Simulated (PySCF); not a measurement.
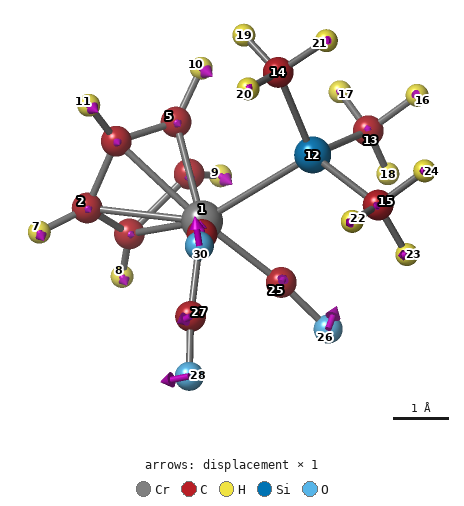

A relaxation of C₁₁H₁₄CrO₃Si. The starting structure is drawn; purple arrows show the displacements, at their true length. The two geometries are superimposed by the best rigid fit.

The picture is a ball-and-stick view, seen at a tilt.

The start comes from GFN2-xTB. Its atoms were then displaced at random by about 0.03 Å.

Level of theory: PBE0-D3(BJ)/def2-SVP geometry optimisation, gas phase (PySCF 2.14.0, density-fitted response routines). 

### Which element moves most?

Oxygen: up to 0.62 Å, against 0.35 Å for hydrogen.

### What did the optimiser do to the structure, and how much energy did it gain?

The largest move after the best rigid fit is that of an O atom, 0.62 Å. By element the largest moves are O 0.62 Å, H 0.35 Å, C 0.34 Å, Cr 0.16 Å, Si 0.05 Å. Among the contacts that change: C–C 1.925 → 2.365 Å, C–C 2.018 → 2.378 Å, C–C 1.567 → 1.418 Å, C–Cr 2.281 → 2.161 Å. Bond angles that change, for instance: Cr–C–H 135.0° → 123.9°, C–C–H 135.2° → 125.9°, H–C–H 98.8° → 107.6°. The energy falls by 56.5 kcal/mol in 10 geometry steps. The run took 6.4 min on 2 threads of AMD EPYC 9R45 96-Core Processor (shared host).
